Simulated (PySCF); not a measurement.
NMR shielding calculation, with input and output: C₅H₁₆Si₂

System: C₅H₁₆Si₂.
Method: GIAO PBE0/pcSseg-1 NMR shielding, non-relativistic, gas phase (PySCF 2.14.0).

The geometry comes from this level: GFN2-xTB. Figures and captions count atoms from 1; the log counts them from 0 in places.

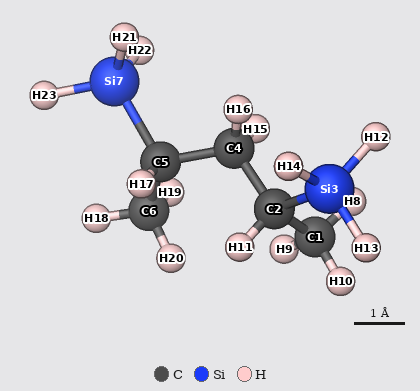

**Figure 1.** The input geometry (ball-and-stick view, seen at a tilt; atoms are numbered from 1 in the order of the input). Bond lengths as drawn: C–C 1.53 to 1.54 Å, C–H 1.09 to 1.10 Å, C–Si 1.91 Å and H–Si 1.46 Å.

Key numbers

- outcome: converged
- total energy: −778.584968 hartree
- HOMO: −7.78 eV
- LUMO: 0.68 eV
- dipole moment: 0.80 D
- isotropic shielding, C: 147.5 to 169.1 ppm
- isotropic shielding, Si: 409.4 to 410.4 ppm
- isotropic shielding, H: 27.9 to 31.0 ppm
- hardware: 1 CPU thread, shared host
- wall time: 38 s
- peak memory: 1.2 GiB

The input
```
{"job": {"xc": "PBE0", "basis": "pcSseg-1", "kind": "nmr", "pop": false}, "charge": 0, "multiplicity": 1}
C      1.903274    -0.834484    -1.124736
C      1.279600    -0.052250     0.031249
Si     2.485533     1.286721     0.661887
C     -0.081294     0.554346    -0.365012
C     -1.297671    -0.192532     0.192613
C     -1.395665    -1.617875    -0.346983
Si    -2.901046     0.780747    -0.168297
H      2.131629    -0.170001    -1.956402
H      1.231793    -1.609909    -1.489139
H      2.830565    -1.310797    -0.810421
H      1.107989    -0.759098     0.851276
H      2.718623     2.269529    -0.398637
H      3.755053     0.663023     1.041839
H      1.892454     1.952191     1.824033
H     -0.150817     0.588720    -1.455048
H     -0.139908     1.589614    -0.015194
H     -1.172770    -0.256931     1.281034
H     -2.281188    -2.115202     0.044965
H     -1.464313    -1.610975    -1.433617
H     -0.528907    -2.211876    -0.061807
H     -2.795998     2.118083     0.418823
H     -3.089357     0.893296    -1.616655
H     -4.042331     0.072644     0.415254
```

The first line tells a small driver script what to run in PySCF; the rest is the geometry in Å.

Command:
```bash
OMP_NUM_THREADS=1 python <driver script> task.json out
```

What the program printed
```
coarse grid: 18600 points
cycle   1  E = -778.4905940541  dE =  2.261e-01  |g| = 4.323e-01  |ddm| = 4.026e+00
cycle   2  E = -778.4647000419  dE =  2.589e-02  |g| = 5.360e-01  |ddm| = 9.272e-01
cycle   3  E = -778.5412602811  dE = -7.656e-02  |g| = 4.842e-02  |ddm| = 5.797e-01
cycle   4  E = -778.5417563330  dE = -4.961e-04  |g| = 2.067e-02  |ddm| = 7.021e-02
cycle   5  E = -778.5418545504  dE = -9.822e-05  |g| = 5.283e-03  |ddm| = 2.068e-02
cycle   6  E = -778.5418609701  dE = -6.420e-06  |g| = 8.078e-04  |ddm| = 6.088e-03
final grid: 165848 points
cycle   7  E = -778.5849459649  dE = -7.041e-05  |g| = 9.200e-03  |ddm| = 4.425e-02
cycle   8  E = -778.5849333838  dE =  1.258e-05  |g| = 1.145e-02  |ddm| = 1.914e-02
cycle   9  E = -778.5849678437  dE = -3.446e-05  |g| = 8.402e-04  |ddm| = 1.128e-02
cycle  10  E = -778.5849680046  dE = -1.609e-07  |g| = 2.614e-04  |ddm| = 1.227e-03
cycle  11  E = -778.5849680200  dE = -1.543e-08  |g| = 6.823e-05  |ddm| = 2.436e-04
cycle  12  E = -778.5849680211  dE = -1.109e-09  |g| = 1.391e-05  |ddm| = 8.966e-05
cycle  13  E = -778.5849680212  dE = -5.548e-11  |g| = 2.585e-06  |ddm| = 2.112e-05
```

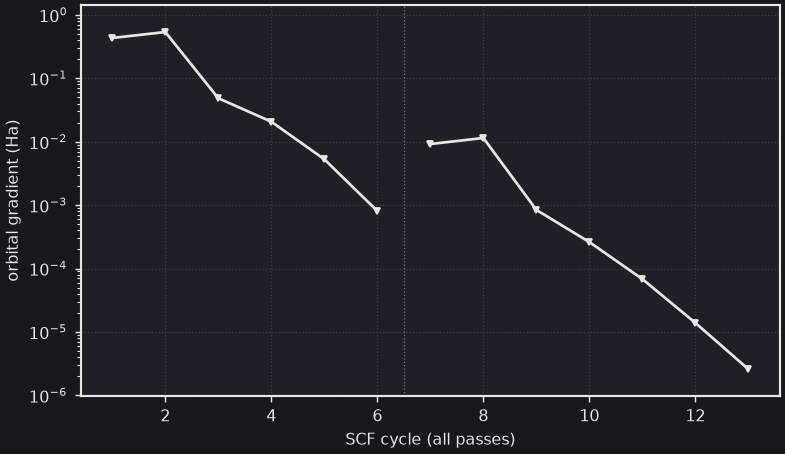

**Figure 2.** Convergence of the self-consistent field: orbital gradient against the SCF cycle. The dotted line marks the change from a coarse to the final integration grid. The first 6 cycles use a coarse grid, the final grid takes over at cycle 7, and the field converges after 13 cycles in all.

```
converged SCF energy = -778.5849680212

GIAO shielding tensors (ppm)
atom      isotropic    diamagn.    paramagn.     s11        s22        s33       span
  0 C      163.685     247.033     -83.348    146.850    158.279    185.927     39.077
  1 C      166.849     249.944     -83.095    144.274    171.617    184.657     40.383
  2 Si     410.423     880.951    -470.529    372.227    388.492    470.550     98.323
  3 C      147.500     251.105    -103.605    132.027    145.372    165.102     33.075
  4 C      163.201     250.104     -86.903    151.792    161.328    176.483     24.691
  5 C      169.065     248.285     -79.220    154.885    168.365    183.945     29.060
  6 Si     409.450     880.679    -471.229    372.481    382.212    473.656    101.176
  7 H       30.776      30.978      -0.202     27.292     28.554     36.481      9.189
  8 H       30.203      31.450      -1.248     24.525     30.790     35.293     10.768
  9 H       30.483      29.801       0.681     25.553     27.815     38.080     12.527
 10 H       30.862      34.382      -3.520     27.394     30.665     34.528      7.134
 11 H       28.082      30.019      -1.937     24.941     26.465     32.840      7.899
 12 H       27.905      29.533      -1.628     24.205     25.648     33.861      9.656
 13 H       27.865      30.169      -2.304     24.073     26.419     33.104      9.031
 14 H       30.917      35.527      -4.610     26.520     32.179     34.051      7.531
 15 H       29.917      35.635      -5.717     22.804     33.133     33.814     11.010
 16 H       30.785      33.893      -3.109     27.333     29.423     35.599      8.266
 17 H       30.459      30.215       0.244     25.380     28.239     37.757     12.377
 18 H       31.011      31.631      -0.620     28.010     28.589     36.433      8.423
 19 H       29.945      31.996      -2.051     24.813     29.899     35.122     10.309
 20 H       27.928      29.721      -1.793     24.135     26.319     33.328      9.194
 21 H       28.154      29.691      -1.537     24.961     26.640     32.861      7.900
 22 H       27.925      29.329      -1.405     24.334     25.679     33.761      9.427
```

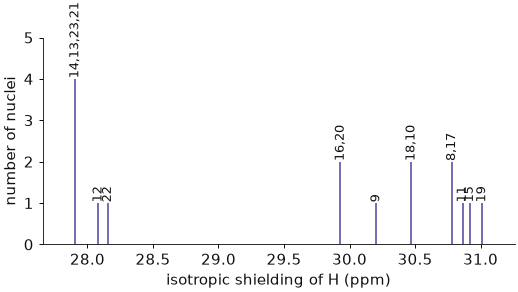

**Figure 3.** Isotropic shieldings of the hydrogen nuclei in this fixed geometry, labelled by atom number; shielding grows to the right, so chemical shift grows to the left. The least shielded is H14 (27.9 ppm), the most shielded H19 (31.0 ppm).

Hardware used: one thread of Arm Neoverse V1. The machine was shared with other jobs.
